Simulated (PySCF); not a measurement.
**Spin–spin coupling calculation, with input and output: C4H14Si2**

C4H14Si2, computed with PBE0/pcseg-1 indirect spin-spin coupling, non-relativistic, gas phase (PySCF 2.14.0).

The geometry comes from this level: GFN2-xTB.

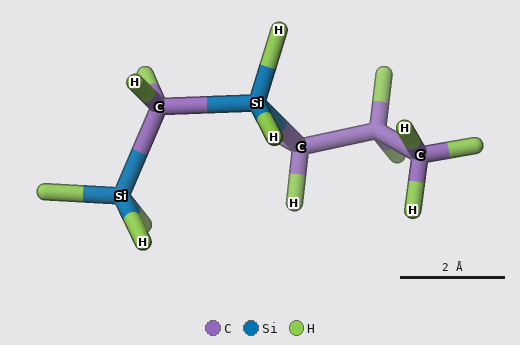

**Figure 1.** The structure as given in the input (stick view, seen at a tilt). Bond lengths as drawn: C–C 1.52 to 1.53 Å, C–H 1.09 Å, C–Si 1.90 Å and H–Si 1.46 to 1.47 Å.

Input
```
{"job": {"kind": "j", "xc": "PBE0", "basis": "pcseg-1"}, "charge": 0, "multiplicity": 1}
C     -2.698249     0.989961     0.087064
C     -2.185567    -0.239536    -0.648638
C     -0.664980    -0.251030    -0.781932
Si     0.278497    -0.327816     0.868347
C      2.075271    -0.852002     0.533296
Si     3.040158     0.226430    -0.694458
H     -2.334243     0.999325     1.111123
H     -2.356628     1.896849    -0.407028
H     -3.786108     0.998103     0.105389
H     -2.508342    -1.136948    -0.116241
H     -2.637608    -0.269140    -1.644859
H     -0.353081     0.637727    -1.334279
H     -0.379899    -1.107932    -1.396533
H     -0.361732    -1.308139     1.762318
H      0.281309     0.979235     1.541707
H      2.085156    -1.881538     0.174705
H      2.605503    -0.863114     1.484931
H      2.483788     0.072050    -2.041223
H      2.963779     1.634150    -0.297038
H      4.447827    -0.185958    -0.719383
```

The first line tells a small driver script what to run in PySCF; the rest is the geometry in Å.

Machine: 1 CPU thread, shared host.

Command:
```bash
OMP_NUM_THREADS=1 python <driver script> task.json out
```

The program's output
```
coarse grid: 16272 points
cycle   1  E = -739.2513971326  dE =  9.073e-02  |g| = 4.292e-01  |ddm| = 4.086e+00
cycle   2  E = -739.2353784134  dE =  1.602e-02  |g| = 4.916e-01  |ddm| = 9.031e-01
cycle   3  E = -739.3009759878  dE = -6.560e-02  |g| = 2.931e-02  |ddm| = 5.022e-01
cycle   4  E = -739.3011903105  dE = -2.143e-04  |g| = 1.344e-02  |ddm| = 5.255e-02
cycle   5  E = -739.3012379485  dE = -4.764e-05  |g| = 3.482e-03  |ddm| = 1.698e-02
cycle   6  E = -739.3012408956  dE = -2.947e-06  |g| = 6.515e-04  |ddm| = 3.599e-03
final grid: 143896 points
cycle   7  E = -739.3359626095  dE = -2.768e-05  |g| = 7.882e-03  |ddm| = 2.572e-02
cycle   8  E = -739.3359550064  dE =  7.603e-06  |g| = 9.572e-03  |ddm| = 1.633e-02
cycle   9  E = -739.3359794637  dE = -2.446e-05  |g| = 2.900e-04  |ddm| = 9.118e-03
cycle  10  E = -739.3359794819  dE = -1.826e-08  |g| = 1.338e-04  |ddm| = 4.233e-04
cycle  11  E = -739.3359794863  dE = -4.425e-09  |g| = 2.569e-05  |ddm| = 1.405e-04
cycle  12  E = -739.3359794865  dE = -1.714e-10  |g| = 4.957e-06  |ddm| = 3.463e-05
```

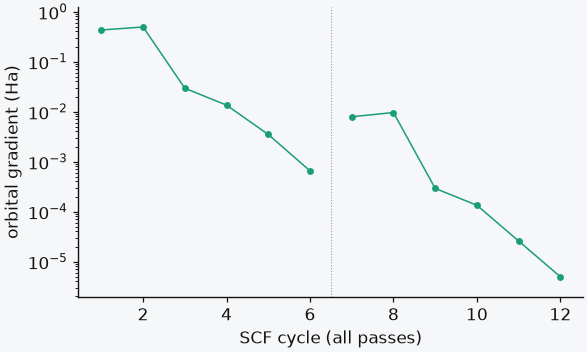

**Figure 2.** Convergence of the self-consistent field: orbital gradient against the SCF cycle. The dotted line marks the change from a coarse to the final integration grid. The first 6 cycles use a coarse grid, the final grid takes over at cycle 7, and the field converges after 12 cycles in all.

```
converged SCF energy = -739.3359794865

Indirect spin-spin couplings (Hz)
  i      j    bonds     total        FC       PSO       DSO        SD
  0 C    1 C    1     44.370    44.333    -0.143     0.181         -
  0 C    2 C    2     -0.726    -0.577    -0.165     0.016         -
  0 C    3 Si   3     -2.541    -2.552     0.012    -0.012     0.011
  0 C    6 H    1    131.694   130.084     0.903     0.707         -
  0 C    7 H    1    132.775   131.206     0.893     0.675         -
  0 C    8 H    1    133.647   132.084     0.934     0.629         -
  0 C    9 H    2     -3.299    -3.342     0.220    -0.176         -
  0 C   10 H    2     -3.306    -3.317     0.202    -0.191         -
  0 C   11 H    3      2.238     2.152     0.037     0.050         -
  0 C   12 H    3      9.591     9.736     0.268    -0.414         -
  0 C   14 H    4      0.478     0.387    -0.055     0.146         -
  0 C   16 H    5     -0.160    -0.067     0.090    -0.183         -
  1 C    2 C    1     43.171    43.102    -0.150     0.219         -
  1 C    3 Si   2      1.833     1.560     0.211    -0.010     0.072
  1 C    4 C    3      2.573     2.625    -0.008    -0.044         -
  1 C    6 H    2     -3.331    -3.406     0.210    -0.135         -
  1 C    7 H    2     -3.544    -3.622     0.235    -0.158         -
  1 C    8 H    2     -2.472    -2.535     0.252    -0.189         -
  1 C    9 H    1    136.964   135.379     0.704     0.881         -
  1 C   10 H    1    140.012   138.445     0.718     0.848         -
  1 C   11 H    2     -4.154    -4.327     0.228    -0.054         -
  1 C   12 H    2     -3.569    -3.718     0.210    -0.061         -
  1 C   13 H    3      1.712     1.671    -0.032     0.073         -
  1 C   14 H    3     -0.261    -0.202     0.034    -0.093         -
  1 C   15 H    4     -0.261    -0.198     0.056    -0.118         -
  1 C   16 H    4      0.449     0.582     0.120    -0.254         -
  1 C   19 H    5     -0.183    -0.064     0.076    -0.194         -
  2 C    3 Si   1    -62.545   -62.430     1.577    -0.103    -1.589
  2 C    4 C    2      2.802     2.884    -0.095     0.013         -
  2 C    5 Si   3     -0.630    -0.652     0.024    -0.015     0.013
  2 C    6 H    3      1.798     1.722     0.027     0.049         -
  2 C    7 H    3      2.966     2.843     0.036     0.087         -
  2 C    8 H    3     10.417    10.538     0.275    -0.396         -
  2 C    9 H    2     -2.083    -2.230     0.210    -0.063         -
  2 C   10 H    2     -2.758    -2.870     0.217    -0.105         -
  2 C   11 H    1    130.165   128.073     1.122     0.969         -
  2 C   12 H    1    130.756   128.657     1.156     0.944         -
  2 C   13 H    2      3.323     3.509    -0.041    -0.145         -
  2 C   14 H    2      2.693     2.881    -0.036    -0.152         -
  2 C   15 H    3     -0.001    -0.033    -0.012     0.044         -
  2 C   16 H    3      4.839     5.056     0.121    -0.338         -
  2 C   17 H    4      0.415     0.239    -0.072     0.248         -
  2 C   19 H    4     -0.175    -0.013     0.057    -0.219         -
  3 Si   4 C    1    -51.033   -51.229     1.660    -0.099    -1.365
  3 Si   5 Si   2     -4.020    -3.799    -0.072    -0.000    -0.148
  3 Si   7 H    4      0.199     0.146    -0.009     0.026     0.036
  3 Si   8 H    4      0.183     0.105    -0.128     0.177     0.029
  3 Si   9 H    3     -2.931    -2.982     0.057    -0.048     0.042
  3 Si  10 H    3    -12.537   -12.547    -0.179     0.256    -0.067
  3 Si  11 H    2      5.271     5.095     0.302     0.040    -0.167
  3 Si  12 H    2      6.199     5.965     0.336     0.050    -0.152
  3 Si  13 H    1   -188.991  -189.222     1.048    -0.293    -0.524
  3 Si  14 H    1   -189.935  -190.079     0.972    -0.306    -0.523
  3 Si  15 H    2      7.053     6.814     0.353     0.054    -0.168
  3 Si  16 H    2      7.168     6.958     0.334     0.052    -0.176
  3 Si  17 H    3     -0.005    -0.116     0.050     0.029     0.032
  3 Si  18 H    3     -1.667    -1.731     0.048    -0.026     0.042
  3 Si  19 H    3     -8.725    -8.865    -0.059     0.240    -0.041
  4 C    5 Si   1    -52.769   -52.878     1.569    -0.083    -1.377
  4 C    6 H    5     -0.155    -0.023     0.006    -0.137         -
  4 C    8 H    5     -0.185    -0.087     0.118    -0.216         -
  4 C    9 H    4     -0.161    -0.075     0.056    -0.142         -
  4 C   10 H    4      0.644     0.726     0.121    -0.203         -
  4 C   11 H    3     -0.248    -0.254     0.011    -0.004         -
  4 C   12 H    3      1.264     1.152    -0.043     0.155         -
  4 C   13 H    2      2.466     2.615     0.002    -0.150         -
  4 C   14 H    2      4.275     4.410    -0.008    -0.127         -
  4 C   15 H    1    127.179   124.706     1.578     0.895         -
  4 C   16 H    1    126.738   124.257     1.599     0.883         -
  4 C   17 H    2      2.970     3.111     0.024    -0.165         -
  4 C   18 H    2      3.461     3.600     0.033    -0.172         -
  4 C   19 H    2      1.563     1.716     0.039    -0.192         -
  5 Si  11 H    4     -0.174    -0.169     0.066    -0.137     0.067
  5 Si  13 H    3     -8.780    -8.926    -0.063     0.251    -0.041
  5 Si  14 H    3     -0.826    -0.912     0.032     0.017     0.038
  5 Si  15 H    2      7.447     7.152     0.369     0.097    -0.171
  5 Si  16 H    2      7.671     7.365     0.377     0.105    -0.176
  5 Si  17 H    1   -190.447  -190.577     0.880    -0.195    -0.555
  5 Si  18 H    1   -190.781  -190.944     0.917    -0.189    -0.564
  5 Si  19 H    1   -189.598  -189.810     0.940    -0.167    -0.561
  6 H    7 H    2    -11.963   -11.558     2.014    -2.418         -
  6 H    8 H    2    -12.425   -11.941     2.094    -2.578         -
  6 H    9 H    3      2.957     2.917     0.293    -0.253         -
  6 H   10 H    3     10.906    11.816     1.884    -2.793         -
  6 H   11 H    4     -0.301    -0.211     0.409    -0.499         -
  6 H   12 H    4     -0.936    -0.428     1.050    -1.558         -
  6 H   13 H    5      0.378    -0.022    -0.611     1.011         -
  6 H   14 H    5      1.080     0.163    -1.046     1.963         -
  6 H   15 H    6     -0.379     0.028     0.277    -0.684         -
  6 H   16 H    6     -0.310     0.015     0.130    -0.456         -
  6 H   17 H    7     -0.157    -0.000     0.199    -0.356         -
  6 H   19 H    7     -0.418    -0.002     0.210    -0.626         -
  7 H    8 H    2    -12.466   -11.932     2.105    -2.639         -
  7 H    9 H    3     10.861    11.772     1.898    -2.809         -
  7 H   10 H    3      1.968     2.092     0.457    -0.581         -
  7 H   11 H    4      0.424    -0.210    -0.924     1.558         -
  7 H   12 H    4     -0.667    -0.270     0.976    -1.373         -
  7 H   13 H    5     -0.363     0.048     0.498    -0.909         -
  7 H   14 H    5      0.341    -0.016    -0.241     0.598         -
  7 H   15 H    6     -0.336     0.002     0.404    -0.742         -
  7 H   16 H    6     -0.339     0.002     0.345    -0.686         -
  7 H   19 H    7     -0.374    -0.002     0.176    -0.548         -
  8 H    9 H    3      1.680     1.784     0.423    -0.526         -
  8 H   10 H    3      2.536     2.602     0.305    -0.371         -
  8 H   11 H    4     -0.705    -0.316     0.989    -1.377         -
  8 H   12 H    4      1.358     1.804     1.166    -1.612         -
  8 H   13 H    5     -0.163    -0.017     0.415    -0.562         -
  8 H   15 H    6     -0.252     0.064     0.475    -0.791         -
  8 H   16 H    6     -0.306     0.045     0.476    -0.827         -
  8 H   19 H    7     -0.350     0.010     0.343    -0.703         -
  9 H   10 H    2    -12.346   -12.019     1.794    -2.121         -
  9 H   11 H    3     10.207    11.018     1.820    -2.631         -
  9 H   12 H    3      1.576     1.477     0.309    -0.210         -
  9 H   13 H    4      0.576    -0.090    -0.710     1.377         -
  9 H   14 H    4     -0.564    -0.068     0.332    -0.827         -
  9 H   16 H    5     -0.422    -0.011     0.374    -0.784         -
  9 H   18 H    6     -0.287     0.024     0.364    -0.675         -
  9 H   19 H    6     -0.301     0.124     0.314    -0.739         -
 10 H   11 H    3      2.663     2.587     0.284    -0.207         -
 10 H   12 H    3      3.447     3.304     0.142     0.000         -
 10 H   13 H    4     -0.774    -0.384     0.732    -1.122         -
 10 H   14 H    4     -0.374     0.136     0.760    -1.271         -
 10 H   15 H    5     -0.229    -0.028     0.377    -0.578         -
 10 H   18 H    6     -0.180    -0.001     0.286    -0.464         -
 10 H   19 H    6     -0.367     0.021     0.304    -0.693         -
 11 H   12 H    2    -13.829   -13.973     1.775    -1.631         -
 11 H   13 H    3      5.208     6.526     0.883    -2.201         -
 11 H   14 H    3      1.772     1.755    -0.077     0.094         -
 11 H   15 H    4     -0.163     0.064     0.380    -0.607         -
 11 H   16 H    4     -0.936    -0.340     0.643    -1.239         -
 11 H   17 H    5      1.150     0.288    -0.783     1.645         -
 11 H   18 H    5      0.386     0.045    -0.451     0.792         -
 11 H   19 H    5     -0.510     0.206     0.163    -0.880         -
 12 H   13 H    3     -0.705    -0.303     0.263    -0.664         -
 12 H   14 H    3      5.463     6.783     0.861    -2.182         -
 12 H   15 H    4      0.479    -0.077    -0.649     1.205         -
 12 H   16 H    4     -0.580    -0.092     0.664    -1.152         -
 12 H   17 H    5      0.812     0.081    -0.594     1.325         -
 12 H   18 H    5     -0.296     0.041     0.218    -0.555         -
 12 H   19 H    5     -0.511     0.010     0.151    -0.672         -
 13 H   14 H    2      2.124     3.465     0.343    -1.684         -
 13 H   15 H    3      1.803     1.829     0.034    -0.060         -
 13 H   16 H    3      0.761     0.893     0.105    -0.236         -
 13 H   17 H    4     -0.975    -0.226     0.368    -1.118         -
 13 H   18 H    4     -1.003    -0.182     0.356    -1.177         -
 13 H   19 H    4      1.355     2.060     0.397    -1.102         -
 14 H   15 H    3      6.085     7.401     0.891    -2.207         -
 14 H   16 H    3      0.897     0.929     0.050    -0.082         -
 14 H   17 H    4     -0.517    -0.040     0.202    -0.678         -
 14 H   18 H    4      0.635     0.016    -0.340     0.959         -
 14 H   19 H    4     -0.987    -0.275     0.308    -1.019         -
 15 H   16 H    2    -13.468   -13.816     2.120    -1.772         -
 15 H   17 H    3      1.309     1.381     0.089    -0.162         -
 15 H   18 H    3      7.173     8.553     0.933    -2.312         -
 15 H   19 H    3      0.549     0.768     0.207    -0.426         -
 16 H   17 H    3      6.987     8.350     0.925    -2.288         -
 16 H   18 H    3     -0.158     0.120     0.257    -0.536         -
 16 H   19 H    3      2.330     2.383     0.105    -0.157         -
 17 H   18 H    2     -1.878    -0.375     0.492    -1.996         -
 17 H   19 H    2     -1.155     0.348     0.509    -2.012         -
 18 H   19 H    2     -1.056     0.471     0.530    -2.057         -
```

Key numbers

| quantity | value |
| --- | --- |
| outcome | converged |
| total energy | −739.335979 hartree |
| HOMO | −8.24 eV |
| LUMO | 0.60 eV |
| dipole moment | 0.57 D |
| wall time | 31 s |
| peak memory | 0.99 GiB |

Notes

Settings chosen away from the usual ones: PBE0/pcseg-1.
